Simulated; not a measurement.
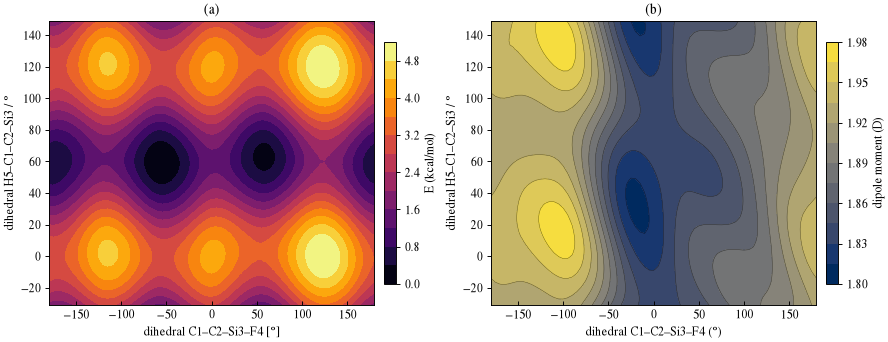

C2H6FSi, SMILES CC[SiH]F, spin multiplicity 2. 
- The first coordinate is: dihedral C1–C2–Si3–F4; the second: dihedral H5–C1–C2–Si3.
- Nothing is relaxed (all other coordinates rigid).
- The grid has 12 × 11 points.
- Points are written as (first, second).
- Energies: kcal/mol, counted from the relaxed molecule at the same level.
- These are results of UKS PBE0-D4/def2-SVP, not measurements.

Panel (a) is the energy and panel (b) the computed dipole moment on the same grid.

The picture shows filled contours. Between grid points the surface is interpolated.

**How does the dipole moment vary over the map, and what is it at the lowest grid point?**

Leaving out the highest fifth of the energies, it runs from 1.81 D at (−30°, 41°) to 1.97 D at (−120°, 149°). At the lowest grid point, (−60°, 59°), it is 1.87 D.

The run behind this (10 atoms in its input) took 13 min (wall time) on one thread of Arm Neoverse V1. The host was shared, and the program was a development build.
